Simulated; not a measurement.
# Barriers and T(E) in Si/GaP/CoSi2, part 6 of 6

Aim: where the metal's Fermi level sits in the semiconductor's gap in Si/GaP/CoSi2, and what the stack passes. The semiconductor is Si diamond(111), undoped, with its far face capped by hydrogen, and the metal is CoSi2 fluorite(111), with GaP zinc blende(111) between them (whole bilayers). After relaxation the nearest pair at the metal is Si–Ga at 2.48 Å, along the normal. The common net has a side of 3.896 Å, which strains the semiconductor by +0.7 %, the layer between by +0.0 % and the metal by +2.8 %, against typed lattice constants near PBE's. The first steps treat the bulk crystals alone.

PBE DFT, plane waves, PAW files (the session's first sound run).

So far. Step 7 (The contact's transmission, atomic planes in the …): The semiconductor's channels close between -0.40 and +0.20 eV. In the worse lead the potential repeats within 32 meV, which the program flags as too much for a lead, so the lead is short or a field runs through it.

**9. The first cell with another functional, cutoff 500 eV**

This step: r2SCAN DFT, plane waves, PAW files; ballistic transmission by layer matching between semi-infinite leads.

System of this step: Si/GaP/CoSi2. The cell holds 52 atoms: 38 Si, 2 P, 2 Ga, 9 Co and 1 H. Cell: a = 3.896 Å, b = 3.896 Å, c = 92.869 Å, α = 90.0°, β = 90.0°, γ = 120.0°. Regions: left electrode, 20 atoms (20 Si); barrier, 4 atoms (2 P and 2 Ga); right electrode, 27 atoms (18 Si and 9 Co). Vacuum lies along c.

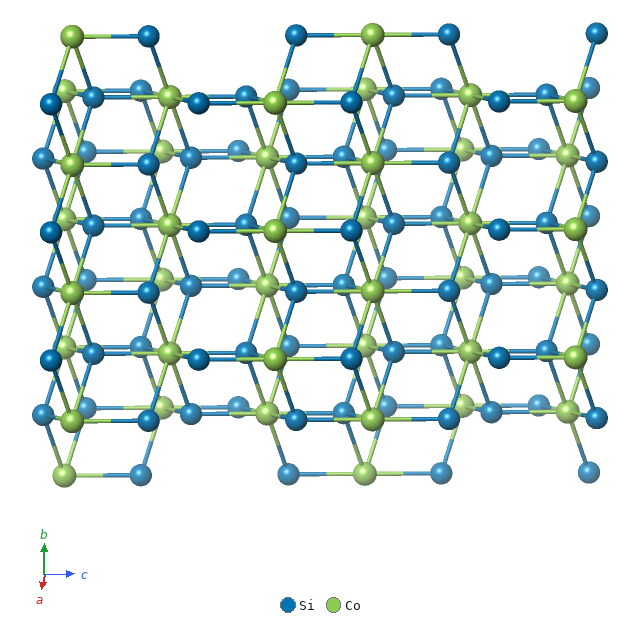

The cell of this step (silicon blue, phosphorus orange, gallium pink, cobalt green, hydrogen grey). Drawn is a stretch of 17 Å of the 65 Å that the atoms span along c, seen along the normal of the bc plane, with neighbouring cells across it.

r2SCAN opens the gap somewhat, so the first cell is run again with it to see how the barriers share the change.

The input, input.yaml:

```yaml
crystal:
  lattice:
    - [3.896, 0.0, 0.0]
    - [-1.948, 3.3740349731, 0.0]
    - [0.0, 0.0, 92.868896531]
  atoms:
    - { symbol: Si, position: [0.66666667, 0.33333333, 0.1669019508] }
    - { symbol: Si, position: [0.0, 0.0, 0.1752942958] }
    - { symbol: Si, position: [0.0, 0.0, 0.2008112348] }
    - { symbol: Si, position: [0.33333333, 0.66666667, 0.2092035798] }
    - { symbol: Si, position: [0.33333333, 0.66666667, 0.2347205189] }
    - { symbol: Si, position: [0.66666667, 0.33333333, 0.2431128638] }
    - { symbol: Si, position: [0.66666667, 0.33333333, 0.2686298029] }
    - { symbol: Si, position: [0.0, 0.0, 0.2770221479] }
    - { symbol: Si, position: [0.0, 0.0, 0.302539087] }
    - { symbol: Si, position: [0.33333333, 0.66666667, 0.3109314319] }
    - { symbol: Si, position: [0.33333333, 0.66666667, 0.336448371] }
    - { symbol: Si, position: [0.66666667, 0.33333333, 0.3448407159] }
    - { symbol: Si, position: [0.66666667, 0.33333333, 0.370357655] }
    - { symbol: Si, position: [0.0, 0.0, 0.37875] }
    - { symbol: Si, position: [0.0, 0.0, 0.4042669391] }
    - { symbol: Si, position: [0.33333333, 0.66666667, 0.412659284] }
    - { symbol: Si, position: [0.33333333, 0.66666667, 0.4381762231] }
    - { symbol: Si, position: [0.66666667, 0.33333333, 0.4465685681] }
    - { symbol: Si, position: [0.66666667, 0.33333333, 0.472034618] }
    - { symbol: Si, position: [0.0, 0.0, 0.4800105346] }
    - { symbol: P, position: [0.0, 0.0, 0.5046138735] }
    - { symbol: Ga, position: [0.33333333, 0.66666667, 0.5133591529] }
    - { symbol: P, position: [0.33333333, 0.66666667, 0.5387430166] }
    - { symbol: Ga, position: [0.66666667, 0.33333333, 0.5475640452] }
    - { symbol: Si, position: [0.66666667, 0.33333333, 0.5742191086] }
    - { symbol: Co, position: [0.0, 0.0, 0.5805004745] }
    - { symbol: Si, position: [0.33333333, 0.66666667, 0.5873438276] }
    - { symbol: Si, position: [0.0, 0.0, 0.6045370625] }
    - { symbol: Co, position: [0.33333333, 0.66666667, 0.6123095715] }
    - { symbol: Si, position: [0.66666667, 0.33333333, 0.6200820805] }
    - { symbol: Si, position: [0.33333333, 0.66666667, 0.6372753154] }
    - { symbol: Co, position: [0.66666667, 0.33333333, 0.6450478244] }
    - { symbol: Si, position: [0.0, 0.0, 0.6528203334] }
    - { symbol: Si, position: [0.66666667, 0.33333333, 0.6700135683] }
    - { symbol: Co, position: [0.0, 0.0, 0.6777860773] }
    - { symbol: Si, position: [0.33333333, 0.66666667, 0.6855585863] }
    - { symbol: Si, position: [0.0, 0.0, 0.7027518212] }
    - { symbol: Co, position: [0.33333333, 0.66666667, 0.7105243303] }
    - { symbol: Si, position: [0.66666667, 0.33333333, 0.7182968393] }
    - { symbol: Si, position: [0.33333333, 0.66666667, 0.7354900742] }
    - { symbol: Co, position: [0.66666667, 0.33333333, 0.7432625832] }
    - { symbol: Si, position: [0.0, 0.0, 0.7510350922] }
    - { symbol: Si, position: [0.66666667, 0.33333333, 0.7682283271] }
    - { symbol: Co, position: [0.0, 0.0, 0.7760008361] }
    - { symbol: Si, position: [0.33333333, 0.66666667, 0.7837733451] }
    - { symbol: Si, position: [0.0, 0.0, 0.80096658] }
    - { symbol: Co, position: [0.33333333, 0.66666667, 0.808739089] }
    - { symbol: Si, position: [0.66666667, 0.33333333, 0.816511598] }
    - { symbol: Si, position: [0.33333333, 0.66666667, 0.8337048329] }
    - { symbol: Co, position: [0.66666667, 0.33333333, 0.8414773419] }
    - { symbol: Si, position: [0.0, 0.0, 0.8492498509] }
    - { symbol: H, position: [0.66666667, 0.33333333, 0.1507501491] }
kpoints:
  mp_grid: { grid: [8, 8, 1] }
scf:
  occupations: { method: fermi_dirac, width: 0.1 }
  max_iter: 150
hamiltonian:
  xc: r2scan
efield:
  axis: 3
  dipole_correction: true
output:
  transmission:
    kmesh: [12, 12]
    e_range: [-2.5, 2.5]
    de: 0.05
    leads: [[8, 10], [37, 40]]
  dos: { projected: true, e_range: [-6, 5], de: 0.05 }
  write_potential: true
  write_density: true
  volumetric_format: npy
```

Launch:

```console
$ dft run input.yaml --threads 8 --pin off --max-ram 24576MiB --backend cpu --events-out ev --progress --plain --runs-dir out
```

Numbers of over 12 decimals in the logs are rounded to 6 here.

The log of the run:

```text
[...]
Crystal: 52 atoms, lattice volume = 1220.784 Å³
Basis set: ecut = 500 eV, 30885 PW (Γ), exchange–correlation on 120×120×2880 points (64 copies of the dense FFT grid, shifted against one another)
Bands: 223, of which v1, the nominal top of the filled ones, is band 171 counted from 1 (170 counted from 0)
Symmetry: 6 space group operations
[...]
k-points: 10 of 64 (time reversal used)
[...]
SCF iter   1: F=—  HF=-79592.365987 eV  |F-HF|=—  |Δ(HF+E_count)|=         —  Δρ=1.30e-2  dr2=1.60e1  dr2_τ=6.48e-1  ethr=1.77e-3  p=-0.074 e·Å  D=-1.10e-2 V/Å  ΔV_dip=1.02 eV  dr2_dipole=5.98e0  V_vac-E_F(+/−)=4.79/3.76 eV  ⟨swp⟩=9.2  Hψ=12188  notcnv=0  defer=119
[...]
SCF iter  19: F=-79592.969000 eV  HF=-79592.969000 eV  |F-HF|=6.86e-8  |Δ(HF+E_count)|=   1.55e-8  Δρ=1.03e-6  dr2=7.99e-8  dr2_τ=5.75e-10  ethr=2.92e-11  p=-0.064 e·Å  D=-9.53e-3 V/Å  ΔV_dip=0.89 eV  dr2_dipole=3.69e-9  V_vac-E_F(+/−)=5.11/4.23 eV  ⟨swp⟩=16.8  Hψ=9865  notcnv=0
SCF 1 converged in 19 iterations: F = -79592.969000 eV  dr2 = 7.99e-8
[...]
transmission: 118 of 1121 steps passed
transmission: 227 of 1121 steps passed
[...]
transmission: 1121 of 1121 steps passed
[...]
SCF converged after 19 iterations
Free energy (F): -79592.969000 eV
[...]
Internal energy: -79592.605144 eV  (E = F + TS)
E sigma→0 (E₀):  -79592.787072 eV
Entropy (-TS):   -0.363856 eV (-6.997 meV/atom)
Fermi energy:    4.938119 eV
Dipole field:    D = -0.009563 V/Å  (p = -0.064515 e·Å, saw-weighted, corrected)
Work function:   Φ+ = 5.1143 eV   Φ− = 4.2262 eV
[...]
--- Band table (eV; the first three rows and the last of 10) ---
  k-point 0: bands = [... 167 lower, 6.0075, 6.0923, 6.1024, 6.1291, 6.1291, 6.2131, 6.3495, 6.4898, ... 48 higher]
  k-point 1: bands = [... 167 lower, 5.8969, 5.9864, 6.0382, 6.1183, 6.3173, 6.4323, 6.4499, 6.4816, ... 48 higher]
  k-point 2: bands = [... 167 lower, 4.7949, 4.9383, 5.1086, 5.4295, 5.4955, 5.5545, 5.7241, 5.7345, ... 48 higher]
  k-point 9: bands = [... 167 lower, 4.0882, 4.2144, 4.3416, 4.4411, 4.4557, 4.4828, 4.4884, 5.0575, ... 48 higher]
--- Transmission ---
  basis      : 139 plane waves across, 59 finite elements along
  points     : 19, standing for a mesh of 12 x 12
[...]
channels       : 0.000000e0 a spin
[...]
slowest decay  : 0.1081 /Å at (0.0000, 0.0000)
[...]
channels       : 1.270833e0 a spin
[...]
slowest decay  : 0.0435 /Å at (0.4167, 0.0833)
  junction   : crystal 0 to crystal 1, 29.67 to 64.47 Å
    transmission   : 0.000000e0 a spin
[...]
```

The job ended after 7 min (8 threads of Arm Neoverse V2, shared host; peak memory 14 GiB; 52 min of CPU time).

This step gave:

```
free energy                      : -79592.9690 eV
Fermi energy                     : 4.938 eV
channels of the upper lead       : 1.271
potential step in the lower lead : 30.4 meV
potential step in the upper lead : 9.8 meV
work function, upper face        : 5.114 eV
work function, lower face        : 4.226 eV
dipole moment                    : -0.06451 e·Å
dipole field                     : -0.009563 V/Å
```

One spin. Table of transmission, zone mean by energy, zero at the Fermi level:

```csv
energy (eV),"transmission, zone mean"
-2.5000,0.564
-2.2500,0.202
-2.0000,0.124
-1.9000,0.172
-1.7500,0.0969
-1.5000,0.0646
-1.2500,0.00759
-1.0000,0.00390
-0.7500,0.00131
-0.5000,0
-0.2500,0
0.0000,0
0.2500,0
0.5000,0.00161
0.7500,0.00363
1.0000,0.0119
1.2500,0.0116
1.5000,0.0160
1.7500,0.165
2.0000,0.264
2.2500,0.405
2.5000,0.544
```

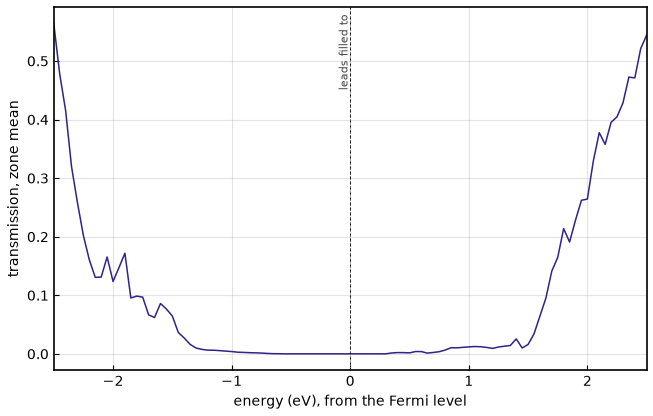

Transmission, zone mean, plotted against energy.

One spin. The open channels, zone mean by energy, zero at the Fermi level:

```csv
energy (eV),lower lead,upper lead
-2.500,1.59,1.15
-2.000,1.34,1.49
-1.500,0.604,1.78
-1.000,0.312,1.59
-0.500,0,1.79
0.000,0,1.27
0.500,0.208,0.979
1.000,0.75,0.653
1.500,1.40,0.431
2.000,2.11,0.882
2.500,1.83,1.58
```

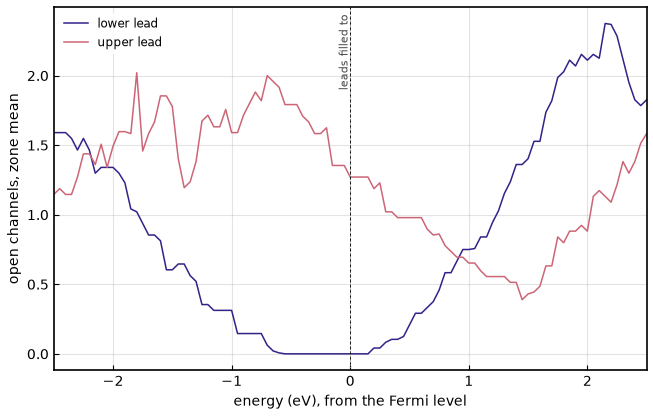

Open channels, zone mean, plotted against energy.

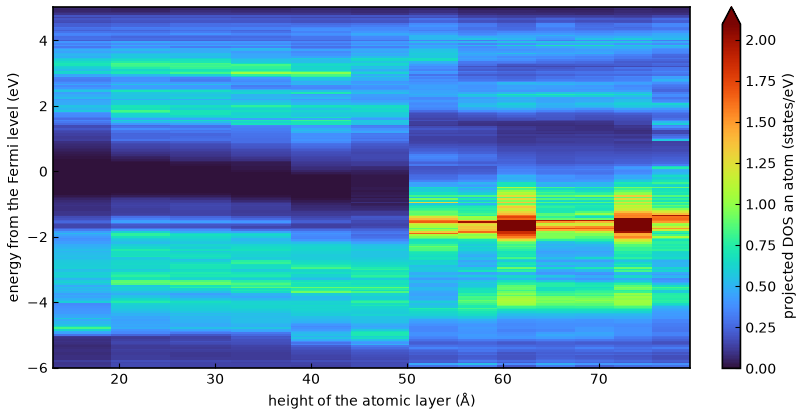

Projected DOS an atom over height of the atomic layer and energy from the Fermi level. Layers: H Si Si Si Si Si Si Si Si Si Si Si Si Si Si Si Si Si Si Si Si P Ga P Ga Si Co Si Si Co Si Si Co Si Si Co Si Si Co Si Si Co Si Si Co Si Si Co Si Si Co Si; projections on atoms miss part of the total, and the computed bands can run out at the top of the range; a column is the mean of 4 neighbouring layers, the last of those left over.

The semiconductor's channels close between -0.60 and +0.20 eV. In the worse lead the potential repeats within 30 meV, which the program flags as too much for a lead, so the lead is short or a field runs through it.

**10. A repeat with changed settings**

This step: PBE DFT, plane waves, PAW files; ballistic transmission by layer matching between semi-infinite leads; changed: output.transmission.e_range = [1, -1].

The setting was drawn as a possible misstep, on purpose. Where the input is shown as a difference, that is against the step before, not the twin.

Edit input.yaml of step 9 so:

```diff
@@ -64,3 +64,3 @@
 hamiltonian:
-  xc: r2scan
+  xc: pbe
 efield:
@@ -71,3 +71,3 @@
     kmesh: [12, 12]
-    e_range: [-2.5, 2.5]
+    e_range: [1, -1]
     de: 0.05
```

The log of the run:

```text
Error: invalid value for `output.transmission.e_range`: [1, -1] eV must be finite with min < max
```

Wall time 0.05 s (8 threads); peak memory 0.087 GiB.

The program refused the input before any cycle.

The program's message: “Error: invalid value for `output.transmission.e_range`: [1, -1] eV must be finite with min < max”

The change that led to it: output.transmission.e_range = [1, -1].

**11. Results**

| Property | Result |
| --- | --- |
| valence edge of the semiconductor lead against the Fermi level, 4 planes | -0.40 eV |
| conduction edge of the semiconductor lead against the Fermi level, 4 planes | +0.20 eV |
| valence edge of the semiconductor lead against the Fermi level, 6 planes | -0.40 eV |
| conduction edge of the semiconductor lead against the Fermi level, 6 planes | +0.20 eV |
| valence edge of the semiconductor lead against the Fermi level, 8 planes | -0.40 eV |
| conduction edge of the semiconductor lead against the Fermi level, 8 planes | +0.20 eV |
| valence edge of the semiconductor lead against the Fermi level, r2SCAN | -0.60 eV |
| conduction edge of the semiconductor lead against the Fermi level, r2SCAN | +0.20 eV |

**Reading.** The metal's Fermi level lies in the gap of the semiconductor, 0.20 eV under the first conduction channel and 0.40 eV over the last valence one, as read in the lead, away from the contact; bands can bend on the way there. The edges are read from the typed mesh and energy grid, to 0.05 eV at best; the semiconductor's potential still steps by 29 meV a period, so they depend on where the lead is cut. Adding 4 atomic planes to the layer under the metal moves the conduction edge by +0.00 eV, about one grid step or less. r2SCAN moves the edges to -0.60 and +0.20 eV, 0.80 eV apart on the grid against 0.60 eV. The semiconductor is undoped and only a few nanometres thick, with its far face capped by hydrogen. A semilocal functional narrows gaps, and the two barriers add up to the gap, so their sum is too small. No spin-orbit coupling, phonons, disorder or image charges enter; the interfaces are ordered, one cell wide and lattice-matched by strain. Semilocal gaps are too small, which can bring a band edge of the barrier nearer to the Fermi level than it is.

[Logs are printed without paths, hosts, clocks, repeated set-up lines and the standing remarks that a program may print on its own settings, such as how far it seeks lower states.]

[Hosts, paths, dates, database ids (printed as entryN), source tags and the programs' standing remarks are cut or masked in the printed files.]
